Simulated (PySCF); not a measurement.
# C₁₄H₃₄Si₁₄: NMR shielding calculation

- system: C₁₄H₃₄Si₁₄
- method: GIAO KT3/pcSseg-1 NMR shielding, non-relativistic, gas phase (PySCF 2.14.0)

The geometry comes from this level: GFN2-xTB. Figures and captions count atoms from 1; the log counts them from 0 in places.

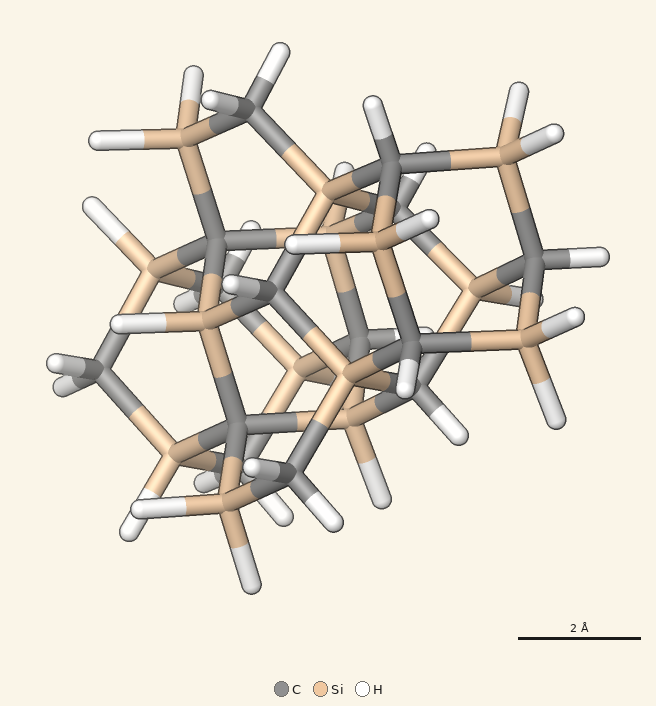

**Figure 1.** The structure as given in the input (stick view, seen at a tilt).

### Input file
```
{"job": {"kind": "nmr", "xc": "KT3", "basis": "pcSseg-1", "pop": false}, "charge": 0, "multiplicity": 1}
C     -3.088963    -1.486007     0.947549
Si    -3.095878    -1.502036    -0.950441
C      0.000434     2.040979    -1.650458
C      1.508386     1.186535     0.950237
Si     0.000472     2.089394    -3.551408
Si     1.548491     1.180287    -0.954814
C      1.526338     1.164063    -4.199158
C      1.563981    -0.610026    -1.621019
C      3.088667    -1.487267     0.947614
Si     1.565317    -0.615053    -3.531455
Si     3.096151    -1.502646    -0.950294
C     -1.507719     1.187172     0.949968
Si    -1.547615     1.180365    -0.955049
C     -1.525110     1.163850    -4.199354
C     -1.563343    -0.609937    -1.621300
C     -0.000078    -1.451899     0.946548
Si    -1.564292    -0.615156    -3.531731
Si     0.000233    -1.487575    -0.956698
C      0.000569    -1.474818    -4.179949
C      0.000372     2.037461     3.562295
Si     0.000413     2.101914     1.651042
Si     1.551685     1.177371     4.232339
C      1.521519    -0.591243     3.550373
Si     1.552816    -0.593484     1.633030
Si    -1.551245     1.177887     4.232443
C     -1.521764    -0.590701     3.550261
Si    -1.552662    -0.592774     1.632870
Si    -0.000311    -1.500613     4.221899
H     -3.991777    -1.004855     1.314691
H     -3.118451    -2.505649     1.323380
H     -4.320648    -0.841575    -1.444540
H     -3.129469    -2.896611    -1.434570
H      0.000489     3.064152    -1.280718
H      2.403457     1.702438     1.293509
H      0.000404     3.488537    -4.048764
H      2.777835     1.909105    -1.383925
H      2.430096     1.687572    -3.902788
H      1.520412     1.147959    -5.286103
H      3.991318    -1.006566     1.315710
H      3.117600    -2.507007     1.323167
H      2.762023    -1.309086    -4.074304
H      4.320841    -0.841928    -1.443358
H      3.129747    -2.897020    -1.434677
H     -2.402665     1.703159     1.293444
H     -2.776838     1.909549    -1.384062
H     -2.429014     1.687035    -3.903088
H     -1.519341     1.147639    -5.286263
H     -0.000427    -2.485358     1.289576
H     -2.760761    -1.309045    -4.075174
H      0.000003    -2.920167    -1.383758
H      0.000720    -1.465202    -5.267108
H      0.000338    -2.518315    -3.881023
H      0.000661     3.060916     3.935448
H      0.000749     3.536668     1.246487
H      2.782074     1.894967     3.832874
H      1.556952     1.177381     5.709794
H      2.409436    -1.107919     3.912666
H     -2.781639     1.895880     3.833282
H     -1.556378     1.177944     5.709955
H     -2.409850    -1.107286     3.912390
H     -0.000160    -1.498378     5.698729
H     -0.000634    -2.922874     3.819319
```

The first line tells a small driver script what to run in PySCF; the rest is the geometry in Å.

Run on 4 CPU threads, shared host.

Launch command:
```bash
OMP_NUM_THREADS=4 python <driver script> task.json out
```

### Log
```
start: PBE on a coarse grid of 54432 points
cycle   1  E = -4603.3159580868  dE =  3.475e+00  |g| = 1.684e+00  |ddm| = 8.528e+00
cycle   2  E = -4601.8101114974  dE =  1.506e+00  |g| = 2.829e+00  |ddm| = 5.127e+00
cycle   3  E = -4603.9037923175  dE = -2.094e+00  |g| = 6.341e-01  |ddm| = 4.544e+00
cycle   4  E = -4604.0175275409  dE = -1.137e-01  |g| = 1.394e-01  |ddm| = 1.471e+00
cycle   5  E = -4604.0214629493  dE = -3.935e-03  |g| = 7.493e-02  |ddm| = 2.920e-01
cycle   6  E = -4604.0229638946  dE = -1.501e-03  |g| = 1.646e-02  |ddm| = 1.204e-01
cycle   7  E = -4604.0230283226  dE = -6.443e-05  |g| = 7.315e-03  |ddm| = 3.359e-02
final grid: 436492 points
cycle   8  E = -4648.5799251873  dE = -1.098e-01  |g| = 4.551e-01  |ddm| = 1.532e+00
cycle   9  E = -4648.5867803759  dE = -6.855e-03  |g| = 2.271e-01  |ddm| = 5.765e-01
cycle  10  E = -4648.5899402470  dE = -3.160e-03  |g| = 6.023e-02  |ddm| = 2.603e-01
cycle  11  E = -4648.5909178496  dE = -9.776e-04  |g| = 1.489e-02  |ddm| = 1.066e-01
cycle  12  E = -4648.5909779970  dE = -6.015e-05  |g| = 2.372e-03  |ddm| = 2.821e-02
cycle  13  E = -4648.5909826263  dE = -4.629e-06  |g| = 9.106e-04  |ddm| = 6.287e-03
cycle  14  E = -4648.5909853190  dE = -2.693e-06  |g| = 3.888e-04  |ddm| = 1.902e-03
cycle  15  E = -4648.5909826052  dE =  2.714e-06  |g| = 1.136e-04  |ddm| = 8.279e-04
cycle  16  E = -4648.5909815819  dE =  1.023e-06  |g| = 3.515e-05  |ddm| = 2.573e-04
converged SCF energy = -4648.5909815819

GIAO shielding tensors (ppm)
atom      isotropic    diamagn.    paramagn.     s11        s22        s33       span
  0 C      184.448     260.675     -76.227    175.055    183.890    194.399     19.344
  1 Si     406.616     886.044    -479.429    371.326    399.338    449.183     77.857
  2 C      186.174     268.837     -82.664    174.683    185.692    198.145     23.463
  3 C      187.251     268.426     -81.175    178.043    185.432    198.278     20.235
  4 Si     386.387     884.689    -498.302    365.363    394.718    399.082     33.719
  5 Si     389.698     887.206    -497.508    366.623    395.710    406.761     40.139
  6 C      185.823     261.419     -75.597    178.070    184.738    194.660     16.590
  7 C      192.398     273.315     -80.917    183.700    188.658    204.837     21.137
  8 C      184.457     260.676     -76.219    175.067    183.905    194.400     19.333
  9 Si     385.796     884.671    -498.876    367.085    390.198    400.104     33.019
 10 Si     406.646     886.048    -479.402    371.362    399.400    449.176     77.815
 11 C      187.244     268.426     -81.183    178.020    185.436    198.276     20.256
 12 Si     389.706     887.204    -497.498    366.588    395.723    406.808     40.221
 13 C      185.833     261.420     -75.587    178.086    184.738    194.676     16.590
 14 C      192.390     273.317     -80.927    183.691    188.641    204.837     21.146
 15 C      184.066     269.777     -85.711    180.514    180.528    191.157     10.643
 16 Si     385.795     884.673    -498.878    367.088    390.180    400.118     33.030
 17 Si     389.306     888.381    -499.074    375.366    384.160    408.392     33.026
 18 C      185.815     261.466     -75.651    178.181    183.333    195.931     17.749
 19 C      194.052     263.428     -69.377    180.638    189.662    211.855     31.217
 20 Si     388.660     886.113    -497.453    355.344    401.703    408.934     53.589
 21 Si     405.402     882.648    -477.246    379.882    391.330    444.994     65.112
 22 C      189.362     263.881     -74.519    169.973    191.405    206.707     36.734
 23 Si     372.235     885.307    -513.073    360.648    373.703    382.353     21.705
 24 Si     405.398     882.644    -477.246    379.862    391.326    445.006     65.144
 25 C      189.353     263.878     -74.525    169.961    191.388    206.712     36.752
 26 Si     372.231     885.305    -513.074    360.608    373.743    382.342     21.734
 27 Si     405.861     883.109    -477.248    380.092    392.793    444.699     64.607
 28 H       31.589      32.940      -1.350     26.424     29.270     39.073     12.649
 29 H       31.614      33.637      -2.023     26.702     29.313     38.827     12.125
 30 H       27.281      31.218      -3.937     22.532     25.801     33.509     10.977
 31 H       27.265      31.389      -4.123     22.703     25.740     33.353     10.650
 32 H       31.321      36.895      -5.574     24.386     30.699     38.878     14.492
 33 H       31.584      37.705      -6.121     25.443     29.886     39.422     13.979
 34 H       26.427      29.738      -3.310     22.488     23.345     33.449     10.961
 35 H       26.311      35.957      -9.647     21.786     25.490     31.656      9.871
 36 H       31.320      33.151      -1.831     25.935     29.940     38.085     12.150
 37 H       32.022      30.029       1.993     27.284     27.988     40.795     13.511
 38 H       31.591      32.939      -1.347     26.425     29.273     39.076     12.650
 39 H       31.615      33.638      -2.023     26.704     29.313     38.828     12.124
 40 H       26.621      29.624      -3.003     22.192     24.903     32.768     10.576
 41 H       27.284      31.222      -3.938     22.535     25.804     33.513     10.978
 42 H       27.267      31.389      -4.122     22.703     25.742     33.355     10.652
 43 H       31.584      37.706      -6.122     25.445     29.885     39.422     13.977
 44 H       26.310      35.957      -9.647     21.786     25.489     31.656      9.870
 45 H       31.322      33.154      -1.832     25.938     29.942     38.087     12.149
 46 H       32.024      30.030       1.994     27.285     27.988     40.798     13.512
 47 H       31.698      40.010      -8.312     26.878     29.766     38.451     11.573
 48 H       26.622      29.626      -3.004     22.193     24.902     32.770     10.576
 49 H       26.355      37.610     -11.256     23.030     25.095     30.939      7.909
 50 H       32.039      30.507       1.532     27.383     27.830     40.905     13.521
 51 H       31.296      34.236      -2.939     26.238     30.031     37.619     11.381
 52 H       32.152      29.987       2.165     26.216     27.487     42.752     16.536
 53 H       26.294      34.372      -8.078     21.185     26.013     31.685     10.499
 54 H       27.001      29.529      -2.528     22.987     25.084     32.933      9.946
 55 H       27.120      28.434      -1.314     23.366     23.833     34.161     10.795
 56 H       32.247      31.757       0.490     25.907     29.318     41.515     15.608
 57 H       27.000      29.525      -2.525     22.986     25.081     32.932      9.947
 58 H       27.119      28.430      -1.311     23.365     23.832     34.159     10.794
 59 H       32.245      31.756       0.489     25.905     29.317     41.513     15.608
 60 H       27.133      29.009      -1.876     23.308     23.887     34.204     10.896
 61 H       27.038      30.446      -3.408     23.292     25.099     32.724      9.433
```

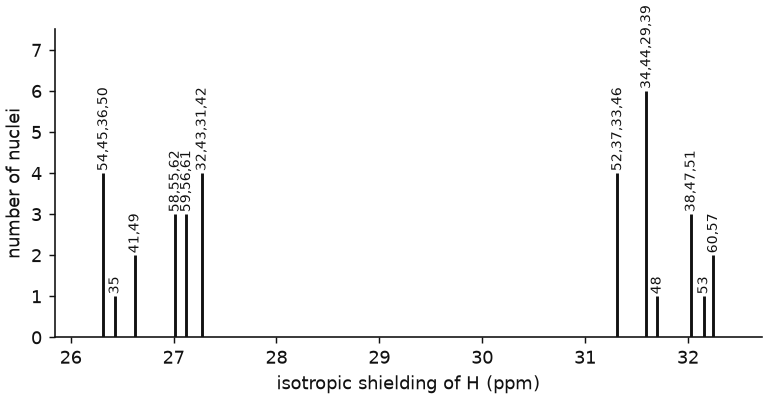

**Figure 2.** Isotropic shieldings of the hydrogen nuclei in this fixed geometry, labelled by atom number; shielding grows to the right, so chemical shift grows to the left. The least shielded is H54 (26.3 ppm), the most shielded H57 (32.2 ppm).

### Results in brief

```json
{"quantity": "outcome", "value": "converged"}
{"quantity": "total energy", "value": "−4648.590982 hartree"}
{"quantity": "HOMO", "value": "−6.20 eV"}
{"quantity": "LUMO", "value": "−0.86 eV"}
{"quantity": "dipole moment", "value": "0.18 D"}
{"quantity": "isotropic shielding, C", "value": "184.1 to 194.1 ppm"}
{"quantity": "isotropic shielding, Si", "value": "372.2 to 406.6 ppm"}
{"quantity": "isotropic shielding, H", "value": "26.3 to 32.2 ppm"}
{"quantity": "wall time", "value": "1.7 min (CPU time 5.8 min)"}
{"quantity": "peak memory", "value": "2.3 GiB"}
```

Hardware: 4 threads of Arm Neoverse N1. The machine was shared with other jobs.
